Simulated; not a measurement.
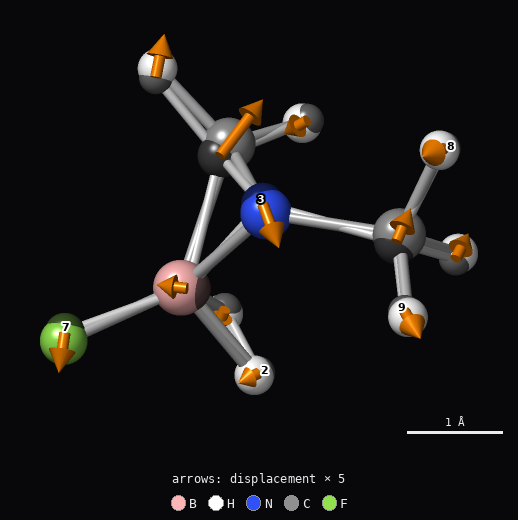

A saddle-point search of C2H7BFN. The starting structure is drawn faded, the final one solid; orange arrows show the displacements, magnified 5 times. The two geometries are superimposed by the best rigid fit.

Style: ball-and-stick. Shown from a free direction.

The calculation used RKS revPBE-D4/def2-SVPD.

Input
```yaml
crystal:
  periodic: [false, false, false]
  atoms:
    - {symbol: B, position_ang: [-0.613334, -0.121009, -0.989705]}
    - {symbol: H, position_ang: [-0.424976, -1.445618, -0.833437]}
    - {symbol: N, position_ang: [-0.285403, 0.611196, 0.192782]}
    - {symbol: C, position_ang: [-0.245788, -0.082406, 1.532121]}
    - {symbol: C, position_ang: [0.595494, 0.677768, -0.735009]}
    - {symbol: H, position_ang: [0.231424, -1.049015, -1.371029]}
    - {symbol: F, position_ang: [-1.555304, 0.154775, -1.969764]}
    - {symbol: H, position_ang: [0.293013, 0.659934, 2.255021]}
    - {symbol: H, position_ang: [-1.070708, -0.408897, 1.863134]}
    - {symbol: H, position_ang: [0.489704, -0.910262, 1.526205]}
    - {symbol: H, position_ang: [0.788109, 1.638259, -1.167048]}
    - {symbol: H, position_ang: [1.707947, 0.209998, -0.382978]}
basis:
  gaussian: {orbitals: def2-SVPD}
hamiltonian: {xc: {name: revPBE}, dispersion: d4}
saddle:
  f_tol: 0.1
  max_steps: 40
  mode_guess:
    - [0.0913, 0.4168, -0.0593]
    - [0.2170, -0.1246, -0.1374]
    - [-0.0612, -0.0259, 0.0261]
    - [-0.0177, 0.0129, 0.0078]
    - [-0.0029, 0.1383, -0.0901]
    - [-0.3050, -0.6247, 0.1438]
    - [0.0064, -0.1234, -0.0401]
    - [0.0531, -0.0062, -0.0089]
    - [-0.0058, 0.0321, 0.0586]
    - [-0.0358, -0.0182, -0.0140]
    - [0.0954, 0.2904, 0.2409]
    - [-0.0348, 0.0324, -0.1272]
```

Launched with:
```bash
dft run in.yaml --threads 4 --pin off --events-out ev --progress --plain --max-ram 9574MiB
```

Which element moves most?

Carbon: up to 0.16 Å, against 0.11 Å for nitrogen.

What did the optimiser do to the structure, and how much energy did it gain?

Over 7 geometry steps the energy falls by 2.005 eV. The largest force component goes from 11 to 0.0054 eV/Å. The largest move after the best rigid fit is that of C5, 0.16 Å. Largest moves by element: C 0.16 Å, N 0.11 Å, H 0.09 Å, F 0.09 Å, B 0.07 Å. Among the contacts that change: N3–C5 1.281 → 1.442 Å, C4–H9 0.947 → 1.106 Å, B1–C5 1.471 → 1.625 Å, C5–H12 1.257 → 1.110 Å. Bond angles that change, for instance: C4–N3–C5 130.4° → 121.2°, B1–N3–C4 120.3° → 129.3°, C5–B1–F7 124.9° → 133.8°. The run took 100 s on 4 threads of Arm Neoverse V1 (shared host).
